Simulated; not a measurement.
HfTe$_{2}$ (slab)

Input file:

```
crystal:
  lattice:
    - [3.9048262882, 0.0, 0.0]
    - [-1.9524131441, 3.381678763, 0.0]
    - [0.0, 0.0, 24.6799815407]
  atoms:
    - { symbol: Hf, position: [0.0, 0.0, 0.2550648336] }
    - { symbol: Te, position: [0.3333333333, 0.6666666667, 0.3277956573] }
    - { symbol: Te, position: [0.6666666667, 0.3333333333, 0.18233401] }
    - { symbol: Hf, position: [0.3333333333, 0.6666666667, 0.5577389162] }
    - { symbol: Te, position: [0.6666666667, 1.3333333333, 0.6304697398] }
    - { symbol: Te, position: [1.0, 1.0, 0.4850080925] }
basis:
  ecutwfc: 420
kpoints:
  mp_grid: { grid: [9, 9, 1] }
hamiltonian:
  xc: pbe
  pseudopotentials: { kind: paw, paw: { folder: soft_1 } }
  dispersion: d3bj
scf:
  occupations: { method: gaussian, width: 0.1 }
output:
  forces: true
  eigenvalues: true
  write_density: true
  write_potential: true
  elf: true
  volumetric_format: npy
efield:
  axis: 3
  dipole_correction: true
  ramp_width: 0.04
```

Run with:

```sh
dft run input.yaml --threads 1 --pin off --max-ram 3072MiB --backend cpu --events-out ev --progress --plain --runs-dir out
```

A point of a scan over the structure, not its minimum; PAW files of the earlier set (soft_1).

Computed with DFT PBE+D3(BJ), scalar-relativistic, plane waves, PAW.

Core electrons are frozen (PAW), and the valence fields are smoothed inside the atomic spheres.

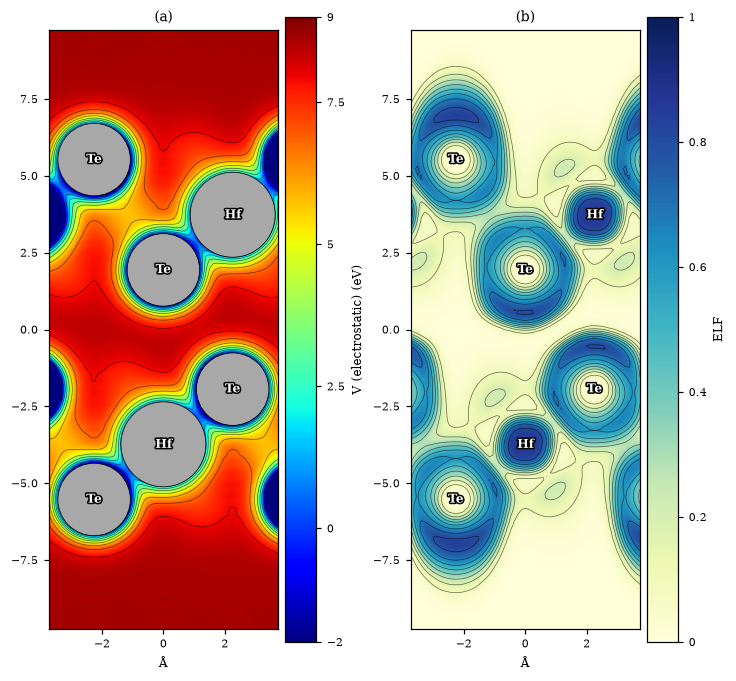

Figure 1. (a) electrostatic potential (local pseudopotential plus Hartree) felt by an electron; (b) ELF on the (110) plane of the calculation cell, a cut from vacuum to vacuum. Grey discs cover the atomic cores in the potential map.

> What does the map show?

The section cuts through Hf and Te sites. Hf–Te (2.88 Å): the ELF peaks at about 0.70 in the valence shell of Te, 1.3 Å from its nucleus, and is about 0.55 at the midpoint. The features right at Hf lie inside the PAW spheres, where the map follows smoothed inner orbitals and isn't to be read closely. Outside the cores the potential energy rises away from the atoms and is highest in the vacuum; its zero is arbitrary.

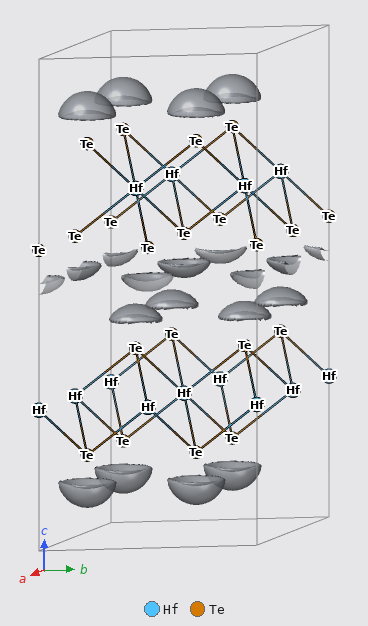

Figure 2. Isosurface of the ELF at 0.75 (grey), seen slightly off an axis. Core shells and regions of very low density are left out. Sticks mark near contacts.

> Describe the localisation domains.

The ELF exceeds this value in four lobes on Te, pointing away from the bonds (lone pairs), counted in one cell of 6 atoms. Counts are for one cell; the picture repeats the cell along the surface.

> Does the calculation give a band gap?

It is gapless in this calculation (a metal or semimetal).

Run time: the PBE+D3(BJ) single point behind this (6 atoms in its input) took 38 s on one thread of Arm Neoverse V2, with a peak memory of 0.58 GiB. The host was shared with other jobs. The program was a development build.
